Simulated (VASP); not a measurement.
## Single-point calculation of SiO2 (part 1 of 2)

The run: single-point calculation of SiO2 (disordered cell, 24 atoms in the cell). Method and program: Kohn-Sham DFT of a periodic cell, PBE, VASP PAW PBE potentials, recommended, no spin polarisation (VASP 6.6.1).

It belongs to a series of runs on one base structure; here: Langevin dynamics at 3000 K from the last frame before.

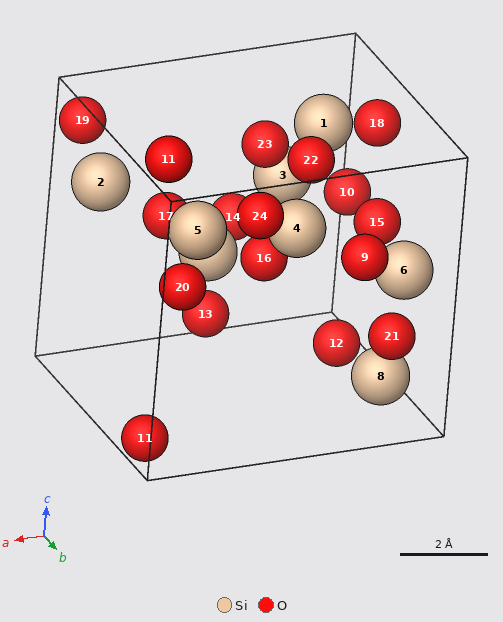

Figure 1. The structure (spheres-only view of the cell of the calculation, seen at an oblique angle; atoms are numbered from 1 in the order of the input).

INCAR
```
SYSTEM = SiO2
PREC = Accurate
ENCUT = 520
EDIFF = 1E-7
ISMEAR = -1
SIGMA = 0.2585
LREAL = Auto
LASPH = .True.
NELM = 100
ALGO = Fast
ISIF = 2
LWAVE = .False.
LCHARG = .True.
GGA = PE
LELF = .True.
LVHAR = .True.
NBANDS = 82
ISYM = 0
```

KPOINTS
```
regular mesh
0
Gamma
  1 1 1
  0 0 0
```

POSCAR
```
SiO2
1.0
    7.3165870000      0.0183810000     -0.3035480000
    0.0183810000      7.3673890000     -0.1002770000
   -0.3035480000     -0.1002770000      6.9127040000
Si O
8 16
Direct
    0.2718829221      0.4493702059      0.9205559812
    0.9193176743      0.2193308437      0.7101192067
    0.2778833449      0.1662721652      0.6092872207
    0.4438810657      0.7146451503      0.6897074837
    0.8367894459      0.8460386710      0.8033649325
    0.0721071884      0.7296394429      0.4876692315
    0.5765310288      0.3248464578      0.4527502507
    0.1083756697      0.7002325360      0.1013546126
    0.2625747240     -0.1423953008      0.6205392360
    0.0601906316      0.1871238555      0.5240044944
    0.9039338594      0.7214218439      1.0130594820
    0.1828120973      0.4963491343      0.1393980776
    0.5673081621      0.3259783297      0.2295825754
    0.4335377843      0.1623436957      0.4824836802
    0.0963585000      0.5373508890      0.5788784483
    0.4829168255      0.5618837153      0.5225465245
    0.7292666444      0.3240993906      0.6059309275
    0.0496357580      0.3580553752     -0.1538479654
    0.9326719238      1.0607451001      0.8627723729
    0.8483865810      0.7904209144      0.5772265221
    1.1331461578      0.8237441136      0.3024091352
    0.3730433838      0.6155802430      0.8797532938
    0.3965863045      0.2861993235      0.7930173474
    0.6161109177      0.8196482497      0.8094900497
```

Run on 1 thread of Intel Xeon (Sapphire Rapids), 256 GiB of memory available, shared host.

Command:
```bash
cat potpaw_PBE.64/Si/POTCAR potpaw_PBE.64/O/POTCAR > POTCAR
mpirun -np 1 vasp_gam > vasp.out
```

OSZICAR
```
N       E                     dE             d eps       ncg     rms          rms(c)
DAV:   1     0.113900930768E+04    0.11390E+04   -0.74789E+04   172   0.150E+03
DAV:   2    -0.100375044926E+03   -0.12394E+04   -0.11908E+04   206   0.361E+02
DAV:   3    -0.198601324192E+03   -0.98226E+02   -0.97337E+02   192   0.109E+02
DAV:   4    -0.200564927418E+03   -0.19636E+01   -0.19566E+01   200   0.167E+01
DAV:   5    -0.200614446552E+03   -0.49519E-01   -0.49455E-01   192   0.247E+00    0.395E+01
RMM:   6    -0.171718899354E+03    0.28896E+02   -0.10273E+02   175   0.316E+01    0.167E+01
RMM:   7    -0.172066207731E+03   -0.34731E+00   -0.11007E+01   190   0.940E+00    0.813E+00
RMM:   8    -0.172090167832E+03   -0.23960E-01   -0.18239E+00   197   0.435E+00    0.442E+00
RMM:   9    -0.172021351351E+03    0.68816E-01   -0.68293E-01   199   0.232E+00    0.185E+00
RMM:  10    -0.171985968905E+03    0.35382E-01   -0.15431E-01   205   0.115E+00    0.848E-01
RMM:  11    -0.171985114337E+03    0.85457E-03   -0.38324E-02   200   0.559E-01    0.408E-01
RMM:  12    -0.171988914322E+03   -0.38000E-02   -0.12280E-02   195   0.318E-01    0.281E-01
RMM:  13    -0.171988447653E+03    0.46667E-03   -0.29874E-03   196   0.174E-01    0.641E-02
RMM:  14    -0.171988471767E+03   -0.24114E-04   -0.89985E-04   205   0.915E-02    0.343E-02
RMM:  15    -0.171988455469E+03    0.16298E-04   -0.21401E-04   202   0.441E-02    0.160E-02
RMM:  16    -0.171988451574E+03    0.38951E-05   -0.54165E-05   209   0.204E-02    0.144E-02
RMM:  17    -0.171988447588E+03    0.39858E-05   -0.15970E-05   206   0.106E-02    0.522E-03
RMM:  18    -0.171988447294E+03    0.29394E-06   -0.31292E-06   202   0.499E-03    0.364E-03
RMM:  19    -0.171988447155E+03    0.13949E-06   -0.69052E-07   159   0.224E-03    0.616E-04
RMM:  20    -0.171988447163E+03   -0.86511E-08   -0.18475E-07   138   0.116E-03
   1 F= -.17198845E+03 E0= -.17167063E+03  d E =-.635634E+00
```

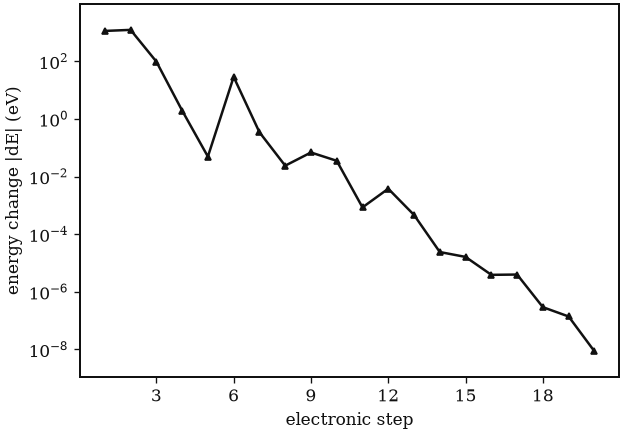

Figure 2. Convergence of the self-consistent field: energy change |dE| against the electronic step. It takes 20 electronic steps. The density is held fixed in the first few steps, and dE rises again when its update begins.

Parts of OUTCAR
```
SYSTEM = SiO2
   PREC = Accurate
   ENCUT = 520
   EDIFF = 1E-7
   ISMEAR = -1
   LREAL = Auto
   LASPH = .True.
   NELM = 100
   ISIF = 2
   GGA = PE
   ISYM = 0

 ion  position               nearest neighbor table
   1  0.272  0.449  0.921-  22 1.48  12 1.72  23 1.77  18 1.79   8 2.55   4 2.92   3 2.96
   2  0.919  0.219  0.710-  19 1.59  18 1.63  17 1.70  10 1.73   3 2.80   5 2.92   7 3.06
   3  0.278  0.166  0.609-  14 1.50  10 1.66  23 1.71   9 2.28   2 2.80   7 2.80   1 2.96
   4  0.444  0.715  0.690-  16 1.63  24 1.63  22 1.65   9 1.73   1 2.92   6 2.96   5 3.07
   5  0.837  0.846  0.803-  20 1.62  24 1.63  19 1.76  11 1.77   2 2.92   8 2.96   6 3.00   4 3.07

   6  0.072  0.730  0.488-  15 1.57  21 1.57  20 1.85   9 1.85   8 2.71   4 2.96   5 3.00
   7  0.577  0.325  0.453-  17 1.47  13 1.54  14 1.62  16 1.94   3 2.80   2 3.06
   8  0.108  0.700  0.101-  11 1.58  12 1.62  21 1.64   1 2.55   6 2.71   5 2.96
   9  0.263  0.858  0.621-   4 1.73   6 1.85   3 2.28
  10  0.060  0.187  0.524-   3 1.66   2 1.73
  11  0.904  0.721  0.013-   8 1.58   5 1.77
  12  0.183  0.496  0.139-   8 1.62   1 1.72
  13  0.567  0.326  0.230-   7 1.54
  14  0.434  0.162  0.482-   3 1.50   7 1.62
  15  0.096  0.537  0.579-   6 1.57
  16  0.483  0.562  0.523-   4 1.63   7 1.94
  17  0.729  0.324  0.606-   7 1.47   2 1.70
  18  0.050  0.358  0.846-   2 1.63   1 1.79
  19  0.933  0.061  0.863-   2 1.59   5 1.76
  20  0.848  0.790  0.577-   5 1.62   6 1.85
  21  0.133  0.824  0.302-   6 1.57   8 1.64
  22  0.373  0.616  0.880-   1 1.48   4 1.65
  23  0.397  0.286  0.793-   3 1.71   1 1.77
  24  0.616  0.820  0.809-   5 1.63   4 1.63

IMPORTANT INFORMATION: All symmetrisations will be switched off!
NOSYMM: (Re-)initialisation of all symmetry stuff for point group C_1.

----------------------------------------------------------------------------------------

                                     Primitive cell

  volume of cell :     371.8698

  direct lattice vectors                    reciprocal lattice vectors
     7.316587000  0.018381000 -0.303548000     0.136925694 -0.000259832  0.006008859
     0.018381000  7.367389000 -0.100277000    -0.000259832  0.135760595  0.001957959
    -0.303548000 -0.100277000  6.912704000     0.006008859  0.001957959  0.144953453

  length of vectors
     7.322904108  7.368094327  6.920092012     0.137057724  0.135774962  0.145091156

  position of ions in fractional coordinates (direct lattice)
     0.271882922  0.449370206  0.920555981
     0.919317674  0.219330844  0.710119207
     0.277883345  0.166272165  0.609287221
     0.443881066  0.714645150  0.689707484
     0.836789446  0.846038671  0.803364933
     0.072107188  0.729639443  0.487669231
     0.576531029  0.324846458  0.452750251
     0.108375670  0.700232536  0.101354613
     0.262574724  0.857604699  0.620539236
     0.060190632  0.187123855  0.524004494
     0.903933859  0.721421844  0.013059482
     0.182812097  0.496349134  0.139398078
     0.567308162  0.325978330  0.229582575
     0.433537784  0.162343696  0.482483680
     0.096358500  0.537350889  0.578878448
     0.482916825  0.561883715  0.522546525
     0.729266644  0.324099391  0.605930927
     0.049635758  0.358055375  0.846152035
     0.932671924  0.060745100  0.862772373
     0.848386581  0.790420914  0.577226522
     0.133146158  0.823744114  0.302409135
     0.373043384  0.615580243  0.879753294
     0.396586304  0.286199324  0.793017347
     0.616110918  0.819648250  0.809490050

  ion indices of the primitive-cell ions
   primitive index   ion index
                 1           1
                 2           2
                 3           3
                 4           4
                 5           5
                 6           6
                 7           7
                 8           8
                 9           9
                10          10
                11          11
                12          12
                13          13
                14          14
                15          15
                16          16
                17          17
                18          18
                19          19
                20          20
                21          21
                22          22
                23          23
                24          24

----------------------------------------------------------------------------------------

 KPOINTS: regular mesh

Automatic generation of k-mesh.
 Grid dimensions read from file:
 generate k-points for:    1    1    1

 Generating k-lattice:

  Cartesian coordinates                     Fractional coordinates (reciprocal lattice)
     0.136925694 -0.000259832  0.006008859     1.000000000  0.000000000 -0.000000000
    -0.000259832  0.135760595  0.001957959     0.000000000  1.000000000 -0.000000000
     0.006008859  0.001957959  0.144953453    -0.000000000  0.000000000  1.000000000

  Length of vectors
     0.137057724  0.135774962  0.145091156

  Shift w.r.t. Gamma in fractional coordinates (k-lattice)
     0.000000000  0.000000000  0.000000000

 Subroutine IBZKPT returns following result:
 ===========================================

 Found      1 irreducible k-points:

 Following reciprocal coordinates:
            Coordinates               Weight
  0.000000  0.000000  0.000000      1.000000
   k-points           NKPTS =      1   k-points in BZ     NKDIM =      1   number of bands    NBANDS=     82
   number of dos      NEDOS =    301   number of ions     NIONS =     24
   total plane-waves  NPLWV = 163296
   dimension x,y,z NGX =    54 NGY =   56 NGZ =   54
   dimension x,y,z NGXF=   108 NGYF=  112 NGZF=  108
   ions per type =               8  16
   NGX,Y,Z   is equivalent  to a cutoff of  12.26, 12.64, 12.97 a.u.
   NGXF,Y,Z  is equivalent  to a cutoff of  24.52, 25.27, 25.95 a.u.
 SYSTEM =  SiO2
   PREC   = accura    normal or accurate (medium, high low for compatibility)
   ISTART =      0    job   : 0-new  1-cont  2-samecut
   ICHARG =      2    charge: 1-file 2-atom 10-const
   ISPIN  =      1    spin polarized calculation?
   LNONCOLLINEAR =      F non collinear calculations
   LSORBIT =      F    spin-orbit coupling
   LASPH  =      T    aspherical Exc in radial PAW
   ENCUT  =  520.0 eV  38.22 Ry    6.18 a.u.  13.62 13.70 12.87*2*pi/ulx,y,z
   NELM   =    100;   NELMIN=  2; NELMDL= -5     # of ELM steps
   EDIFF  = 0.1E-06   stopping-criterion for ELM
   LREAL  =      T    real-space projection
   EDIFFG = 0.1E-05   stopping-criterion for IOM
   NSW    =      0    number of steps for IOM
   IBRION =     -1    ionic relax: 0-MD 1-quasi-New 2-CG
   NFREE  =      0    steps in history (QN), initial steepest desc. (CG)
   ISIF   =      2    stress and relaxation
   ISYM   =      0    0-nonsym 1-usesym 2-fastsym
   POTIM  = 0.5000    time-step for ionic-motion
   TEBEG  =    0.0;   TEEND  =   0.0 temperature during run
   PSTRESS=    0.0 pullay stress
   NELECT =     128.0000    total number of electrons
   NUPDOWN=      -1.0000    fix difference up-down
   EMIN   =  10.00;   EMAX   =-10.00  energy-range for DOS
   EFERMI =   0.00;   METHOD = LEGACY
   ISMEAR =    -1;   SIGMA  =   0.26  broadening in eV -4-tet -1-fermi 0-gaus
   EFERMI_NEDOS =   21; number of points for ismear=-14 and -15
   IALGO  =     68    algorithm
   IMIX   =      4    mixing-type and parameters
     AMIX     =   0.40;   BMIX     =  1.00
     AMIX_MAG =   1.60;   BMIX_MAG =  1.00
  volume/ion in A,a.u.               =      15.49       104.56
  Fermi-wavevector in a.u.,A,eV,Ry     =   1.147311  2.168104 17.909659  1.316323
  Thomas-Fermi vector in A             =   2.283992
   LORBIT       =      0    0 simple, 1 ext, 2 COOP (PROOUT), +10 PAW based schemes
   GGA     = PE    functional components
   LHFCALC =     F    Hartree Fock is set to
   AEXX    =    0.0000 exact exchange contribution
   IVDW    =     0    specifies the selected vdW correction
   LEPSILON=     F    determine dielectric tensor
   LRPA    =     F    only Hartree local field effects (RPA)
 non-spin polarized calculation
 RMM-DIIS sequential band-by-band and
  energy-cutoff  :      520.00
  volume of cell :      371.87
 maximum number of plane-waves:      5011
 NGX is ok and might be reduce to    54
   NGX = 27   NGY = 27   NGZ = 25

 number of electron     128.0000008 magnetization
```

The PBE single point behind this (24 atoms in its input) needed 1.7 min on one MPI rank of Intel Xeon Platinum 8488C (Sapphire Rapids). The machine was shared with other jobs, which can slow a run.
